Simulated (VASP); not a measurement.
**Potential calculation, with input and output: AlP**

The run: potential calculation of AlP (P6₃mc, 4 atoms in the cell). Method and program: Kohn-Sham DFT of a periodic cell, PBEsol, VASP PAW PBE potentials, recommended, no spin polarisation (VASP 6.6.1).

The structure was built on a prototype by a generator; it need not be a known phase.

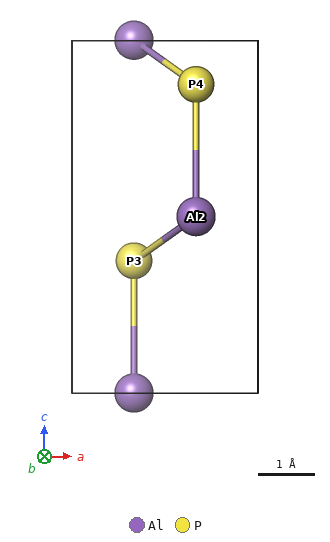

*The structure (ball-and-stick view of the cell of the calculation, along the b axis; atoms are numbered from 1 in the order of the input).*

Near neighbours in the crystal (not all of them lie inside the picture): Al has 4 P at 2.36 to 2.37 Å; P has 4 Al at 2.36 to 2.37 Å.

### Results in brief

| quantity | value |
| --- | --- |
| outcome | converged |
| space group (tolerance 0.01 Å) | P6₃mc (186) |
| electrons treated | 16 |
| free energy | −21.9240 eV |
| Fermi energy of the self-consistent step | 4.729 eV |
| gap on the k-point mesh | 1.83 eV |
| pressure | 0.01 GPa |
| largest force (length of the vector) | under 0.001 eV/Å |
| hardware | 1 thread of Intel Xeon (Sapphire Rapids), 64 GiB of memory available, shared host |
| wall time | 6 s |
| peak memory | 0.13 GiB |

### INCAR
```
PREC = Accurate
ENCUT = 230
EDIFF = 1E-6
ISMEAR = 0
SIGMA = 0.02
LREAL = F
LASPH = T
NELM = 60
ALGO = Normal
ISIF = 2
LWAVE = F
LCHARG = T
GGA = PS
LVHAR = T
```

### KPOINTS
```
Automatic mesh
0
Gamma
  8 8 4
```

### POSCAR
```
AlP                                     
1.0
    3.8546964737      0.0000000000      0.0000000000
   -1.9273482368      3.3382650655      0.0000000000
    0.0000000000      0.0000000000      6.3284191612
  Al              P             
     2     2
Direct
     0.3333333300000021    0.6666666699999979    0.0011037299328674
     0.6666666699999979    0.3333333300000021    0.5011037299328673
     0.3333333300000021    0.6666666699999979    0.3758962700671349
     0.6666666699999979    0.3333333300000021    0.8758962700671351
```

Launched with:
```bash
cat potpaw_PBE.64/Al/POTCAR potpaw_PBE.64/P/POTCAR > POTCAR
mpirun -np 1 vasp_std > vasp.out
```

### OSZICAR
```
N       E                     dE             d eps       ncg     rms          rms(c)
DAV:   1     0.201672182227E+02    0.20167E+02   -0.38726E+03   720   0.569E+02
DAV:   2    -0.208239426068E+02   -0.40991E+02   -0.38144E+02  1080   0.114E+02
DAV:   3    -0.226361471864E+02   -0.18122E+01   -0.18029E+01   936   0.254E+01
DAV:   4    -0.226567364060E+02   -0.20589E-01   -0.20582E-01   872   0.342E+00
DAV:   5    -0.226570887885E+02   -0.35238E-03   -0.35234E-03   932   0.409E-01    0.734E+00
DAV:   6    -0.220376042194E+02    0.61948E+00   -0.10126E+00   796   0.506E+00    0.466E+00
DAV:   7    -0.219289570778E+02    0.10865E+00   -0.43007E-01   884   0.337E+00    0.172E+00
DAV:   8    -0.219238381889E+02    0.51189E-02   -0.33397E-02   788   0.105E+00    0.213E-01
DAV:   9    -0.219238770764E+02   -0.38887E-04   -0.11268E-03   892   0.234E-01    0.812E-02
DAV:  10    -0.219239817237E+02   -0.10465E-03   -0.15688E-04   784   0.849E-02    0.179E-02
DAV:  11    -0.219239819430E+02   -0.21924E-06   -0.13487E-05   928   0.226E-02    0.209E-02
DAV:  12    -0.219239822562E+02   -0.31322E-06   -0.33059E-06   800   0.107E-02
   1 F= -.21923982E+02 E0= -.21923982E+02  d E =-.175034E-11
```

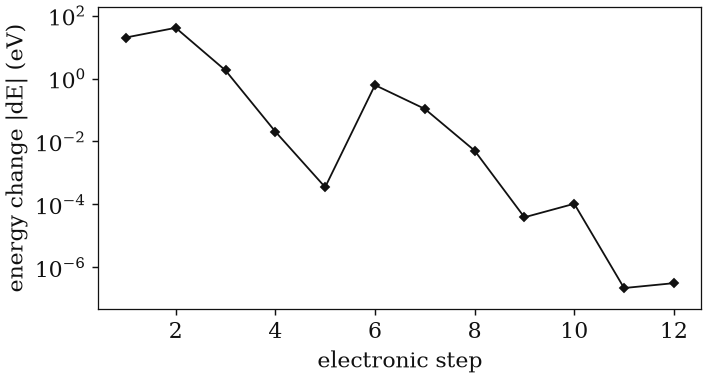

*Convergence of the self-consistent field: energy change |dE| against the electronic step.*

It takes 12 electronic steps. The density is held fixed in the first few steps, and dE rises again when its update begins.

### Parts of OUTCAR
```
PREC = Accurate
   ENCUT = 230
   EDIFF = 1E-6
   ISMEAR = 0
   LREAL = F
   LASPH = T
   NELM = 60
   ISIF = 2
   GGA = PS

 ion  position               nearest neighbor table
   1  0.333  0.667  0.001-   4 2.36   4 2.36   4 2.36   3 2.37
   2  0.667  0.333  0.501-   3 2.36   3 2.36   3 2.36   4 2.37
   3  0.333  0.667  0.376-   2 2.36   2 2.36   2 2.36   1 2.37
   4  0.667  0.333  0.876-   1 2.36   1 2.36   1 2.36   2 2.37

  LATTYP: Found a hexagonal cell.
 ALAT       =     3.8546964737
 C/A-ratio  =     1.6417425352

  Lattice vectors:

 A1 = (   3.8546964737,   0.0000000000,   0.0000000000)
 A2 = (  -1.9273482368,   3.3382650655,   0.0000000000)
 A3 = (   0.0000000000,   0.0000000000,   6.3284191612)

Analysis of symmetry for initial positions (statically):
=====================================================================
 Subroutine PRICEL returns:
 Original cell was already a primitive cell.

 Routine SETGRP: Setting up the symmetry group for a
 hexagonal supercell.

 Subroutine GETGRP returns: Found 12 space group operations
 (whereof  6 operations were pure point group operations)
 out of a pool of 24 trial point group operations.

The static configuration has the point symmetry C_3v.
 The point group associated with its full space group is C_6v.

Analysis of symmetry for dynamics (positions and initial velocities):
=====================================================================
 Subroutine PRICEL returns:
 Original cell was already a primitive cell.

 Routine SETGRP: Setting up the symmetry group for a
 hexagonal supercell.

 Subroutine GETGRP returns: Found 12 space group operations
 (whereof  6 operations were pure point group operations)
 out of a pool of 24 trial point group operations.

The dynamic configuration has the point symmetry C_3v.
 The point group associated with its full space group is C_6v.

 Subroutine INISYM returns: Found 12 space group operations
 (whereof  6 operations are pure point group operations),
 and found     1 'primitive' translations

----------------------------------------------------------------------------------------

                                     Primitive cell

  volume of cell :      81.4341

  direct lattice vectors                    reciprocal lattice vectors
     3.854696474  0.000000000  0.000000000     0.259423798  0.149778400  0.000000000
    -1.927348237  3.338265065  0.000000000     0.000000000  0.299556800  0.000000000
     0.000000000  0.000000000  6.328419161     0.000000000  0.000000000  0.158017346

  length of vectors
     3.854696474  3.854696470  6.328419161     0.299556800  0.299556800  0.158017346

  position of ions in fractional coordinates (direct lattice)
     0.333333330  0.666666670  0.001103730
     0.666666670  0.333333330  0.501103730
     0.333333330  0.666666670  0.375896270
     0.666666670  0.333333330  0.875896270

  ion indices of the primitive-cell ions
   primitive index   ion index
                 1           1
                 2           2
                 3           3
                 4           4

----------------------------------------------------------------------------------------

 KPOINTS: Automatic mesh

Automatic generation of k-mesh.
 Grid dimensions read from file:
 generate k-points for:    8    8    4

 Generating k-lattice:

  Cartesian coordinates                     Fractional coordinates (reciprocal lattice)
     0.032427975  0.018722300  0.000000000     0.125000000  0.000000000  0.000000000
     0.000000000  0.037444600  0.000000000     0.000000000  0.125000000  0.000000000
     0.000000000  0.000000000  0.039504336     0.000000000  0.000000000  0.250000000

  Length of vectors
     0.037444600  0.037444600  0.039504336

  Shift w.r.t. Gamma in fractional coordinates (k-lattice)
     0.000000000  0.000000000  0.000000000

 Subroutine IBZKPT returns following result:
 ===========================================

 Found     30 irreducible k-points:

 Following reciprocal coordinates:
            Coordinates               Weight
  0.000000  0.000000  0.000000      1.000000
  0.125000  0.000000  0.000000      6.000000
  0.250000  0.000000  0.000000      6.000000
  0.375000 -0.000000  0.000000      6.000000
  0.500000  0.000000  0.000000      3.000000
  0.125000  0.125000  0.000000      6.000000
  0.250000  0.125000  0.000000     12.000000
  0.375000  0.125000  0.000000     12.000000
  0.250000  0.250000  0.000000      6.000000
  0.375000  0.250000  0.000000      6.000000
  0.000000  0.000000  0.250000      2.000000
  0.125000  0.000000  0.250000     12.000000
  0.250000  0.000000  0.250000     12.000000
  0.375000 -0.000000  0.250000     12.000000
  0.500000  0.000000  0.250000      6.000000
  0.125000  0.125000  0.250000     12.000000
  0.250000  0.125000  0.250000     24.000000
  0.375000  0.125000  0.250000     24.000000
  0.250000  0.250000  0.250000     12.000000
  0.375000  0.250000  0.250000     12.000000
  0.000000  0.000000  0.500000      1.000000
  0.125000  0.000000  0.500000      6.000000
  0.250000  0.000000  0.500000      6.000000
  0.375000 -0.000000  0.500000      6.000000
 [... further k-points ...]
   k-points           NKPTS =     30   k-points in BZ     NKDIM =     30   number of bands    NBANDS=     12
   number of dos      NEDOS =    301   number of ions     NIONS =      4
   total plane-waves  NPLWV =  12800
   dimension x,y,z NGX =    20 NGY =   20 NGZ =   32
   dimension x,y,z NGXF=    40 NGYF=   40 NGZF=   64
   ions per type =               2   2
   NGX,Y,Z   is equivalent  to a cutoff of   8.63,  8.63,  8.41 a.u.
   NGXF,Y,Z  is equivalent  to a cutoff of  17.25, 17.25, 16.81 a.u.
 SYSTEM =  unknown system
   PREC   = accura    normal or accurate (medium, high low for compatibility)
   ISTART =      0    job   : 0-new  1-cont  2-samecut
   ICHARG =      2    charge: 1-file 2-atom 10-const
   ISPIN  =      1    spin polarized calculation?
   LNONCOLLINEAR =      F non collinear calculations
   LSORBIT =      F    spin-orbit coupling
   LASPH  =      T    aspherical Exc in radial PAW
   ENCUT  =  230.0 eV  16.90 Ry    4.11 a.u.   4.77  4.77  7.83*2*pi/ulx,y,z
   NELM   =     60;   NELMIN=  2; NELMDL= -5     # of ELM steps
   EDIFF  = 0.1E-05   stopping-criterion for ELM
   LREAL  =      F    real-space projection
   EDIFFG = 0.1E-04   stopping-criterion for IOM
   NSW    =      0    number of steps for IOM
   IBRION =     -1    ionic relax: 0-MD 1-quasi-New 2-CG
   NFREE  =      0    steps in history (QN), initial steepest desc. (CG)
   ISIF   =      2    stress and relaxation
   ISYM   =      2    0-nonsym 1-usesym 2-fastsym
   POTIM  = 0.5000    time-step for ionic-motion
   TEBEG  =    0.0;   TEEND  =   0.0 temperature during run
   PSTRESS=    0.0 pullay stress
   NELECT =      16.0000    total number of electrons
   NUPDOWN=      -1.0000    fix difference up-down
   EMIN   =  10.00;   EMAX   =-10.00  energy-range for DOS
   EFERMI =   0.00;   METHOD = LEGACY
   ISMEAR =     0;   SIGMA  =   0.02  broadening in eV -4-tet -1-fermi 0-gaus
   EFERMI_NEDOS =   21; number of points for ismear=-14 and -15
   IALGO  =     38    algorithm
   IMIX   =      4    mixing-type and parameters
     AMIX     =   0.40;   BMIX     =  1.00
     AMIX_MAG =   1.60;   BMIX_MAG =  1.00
  volume/ion in A,a.u.               =      20.36       137.39
  Fermi-wavevector in a.u.,A,eV,Ry     =   0.951728  1.798505 12.323963  0.905786
  Thomas-Fermi vector in A             =   2.080225
   LORBIT       =      0    0 simple, 1 ext, 2 COOP (PROOUT), +10 PAW based schemes
   GGA     = PS    functional components
   LHFCALC =     F    Hartree Fock is set to
   AEXX    =    0.0000 exact exchange contribution
   IVDW    =     0    specifies the selected vdW correction
   LEPSILON=     F    determine dielectric tensor
   LRPA    =     F    only Hartree local field effects (RPA)
 non-spin polarized calculation
 Gauss-broadening in eV      SIGMA  =   0.02
  energy-cutoff  :      230.00
  volume of cell :       81.43
 maximum number of plane-waves:       668
 NGX is ok and might be reduce to    20
   NGX =  9   NGY =  9   NGZ = 15

 number of electron      16.0000010 magnetization

 Free energy of the ion-electron system (eV)
  ---------------------------------------------------
  ext. energy  EPLUGINS =         0.00000000
  ---------------------------------------------------
  free energy    TOTEN  =       -21.92398226 eV

  energy without entropy =      -21.92398226  energy(sigma->0) =      -21.92398226

 E-fermi :   4.7294     XC(G=0):  -9.3559     alpha+bet :-11.4513

 val. band max:        4.6451784315   @ k =   0.0000   0.0000   0.0000
 cond. band min:       6.4711791524   @ k =   0.5000   0.0000   0.0000
 fundamental gap:      1.8260007209
 Fermi energy:         4.7294033378

 k-point     1 :       0.0000    0.0000    0.0000
  band No.  band energies     occupation
      1      -7.0071      2.00000
      2      -5.3079      2.00000
      3      -1.0609      2.00000
      4       3.7037      2.00000
      5       3.7037      2.00000
      6       4.5285      2.00000
      7       4.6452      2.00000
      8       4.6452      2.00000
      9       6.9968      0.00000
     10       7.8528      0.00000
     11       8.8478      0.00000
     12       8.8478      0.00000

 k-point     2 :       0.1250    0.0000    0.0000
  band No.  band energies     occupation
      1      -6.8527      2.00000
      2      -5.1918      2.00000
      3      -0.9227      2.00000
      4       2.6898      2.00000
      5       3.4308      2.00000
      6       3.7129      2.00000
      7       4.3887      2.00000
      8       4.5143      2.00000
      9       7.6538      0.00000
     10       8.4128      0.00000
     11       8.8167      0.00000
     12       9.2097      0.00000

 k-point     3 :       0.2500    0.0000    0.0000
  band No.  band energies     occupation
      1      -6.4120      2.00000
      2      -4.8982      2.00000
      3      -0.5884      2.00000
      4       1.1988      2.00000
      5       2.1490      2.00000
      6       2.9370      2.00000
      7       3.8968      2.00000
      8       4.1885      2.00000
      9       7.2068      0.00000
     10       8.7086      0.00000
     11       9.0417      0.00000
     12       9.6064      0.00000

 k-point     4 :       0.3750   -0.0000    0.0000
  band No.  band energies     occupation
      1      -5.7845      2.00000
      2      -4.6410      2.00000
      3      -0.6077      2.00000
      4       0.6052      2.00000
      5       0.8762      2.00000
      6       2.5585      2.00000
      7       3.0945      2.00000
      8       3.8929      2.00000
      9       6.6722      0.00000
     10       8.1535      0.00000
     11       8.7155      0.00000
     12       9.4344      0.00000

 k-point     5 :       0.5000    0.0000    0.0000
  band No.  band energies     occupation
      1      -5.3606      2.00000
      2      -4.6497      2.00000
      3      -0.8014      2.00000
      4       0.0949      2.00000
      5       1.0585      2.00000
      6       2.4223      2.00000
      7       2.5426      2.00000
      8       3.7788      2.00000
      9       6.4712      0.00000
     10       7.9327      0.00000
     11       8.5807      0.00000
     12       9.3200      0.00000

 [... the levels of 18 k-points are left out ...]

 k-point    24 :       0.3750   -0.0000    0.5000
  band No.  band energies     occupation
      1      -5.2772      2.00000
      2      -5.2772      2.00000
      3      -0.3715      2.00000
      4      -0.3715      2.00000
      5       2.7979      2.00000
      6       2.7979      2.00000
      7       3.1116      2.00000
      8       3.1116      2.00000
      9       7.0318      0.00000
     10       7.0318      0.00000
     11       8.3358      0.00000
     12       8.3358      0.00000

 [... further k-points ...]

------------------------ aborting loop because EDIFF is reached ----------------------------------------

  FORCE on cell =-STRESS in cart. coord.  units (eV):
  Direction    XX          YY          ZZ          XY          YZ          ZX
  --------------------------------------------------------------------------------------
  -------------------------------------------------------------------------------------
  Total        0.0049762      0.0049762     -0.0017742      0.0000000     -0.0000000      0.0000000
  in kB        0.0979044      0.0979044     -0.0349063      0.0000000     -0.0000000      0.0000000
  external PRESSURE =       0.0536341 kB  Pullay stress =       0.0000000 kB

 VOLUME and BASIS-vectors are now :
 -----------------------------------------------------------------------------
  energy-cutoff  :      230.00
  volume of cell :       81.43
      direct lattice vectors                 reciprocal lattice vectors
     3.854696474  0.000000000  0.000000000     0.259423798  0.149778400  0.000000000
    -1.927348237  3.338265065  0.000000000     0.000000000  0.299556800  0.000000000
     0.000000000  0.000000000  6.328419161     0.000000000  0.000000000  0.158017346

 POSITION                                       TOTAL-FORCE (eV/Angst)
 -----------------------------------------------------------------------------------
     -0.00000      2.22551      0.00698        -0.000000     -0.000000      0.000003
      1.92735      1.11276      3.17119         0.000000     -0.000000      0.000003
     -0.00000      2.22551      2.37883         0.000000     -0.000000     -0.000003
      1.92735      1.11276      5.54304        -0.000000      0.000000     -0.000003
 -----------------------------------------------------------------------------------
    total drift:                               -0.000004      0.000002      0.000082

  FREE ENERGIE OF THE ION-ELECTRON SYSTEM (eV)
  ---------------------------------------------------
  free  energy   TOTEN  =       -21.9239822562 eV

  energy  without entropy=      -21.9239822562  energy(sigma->0) =      -21.92398226
```

### CONTCAR
```
AlP
   1.00000000000000
     3.8546964736999998    0.0000000000000000    0.0000000000000000
    -1.9273482367999999    3.3382650654999999    0.0000000000000000
     0.0000000000000000    0.0000000000000000    6.3284191612000003
  Al              P
     2     2
Direct
     0.3333333300000021    0.6666666699999979    0.0011037299328649
     0.6666666699999979    0.3333333300000021    0.5011037299328649
     0.3333333300000021    0.6666666699999979    0.3758962700671376
     0.6666666699999979    0.3333333300000021    0.8758962700671376

  0.00000000E+00  0.00000000E+00  0.00000000E+00
  0.00000000E+00  0.00000000E+00  0.00000000E+00
  0.00000000E+00  0.00000000E+00  0.00000000E+00
  0.00000000E+00  0.00000000E+00  0.00000000E+00
```
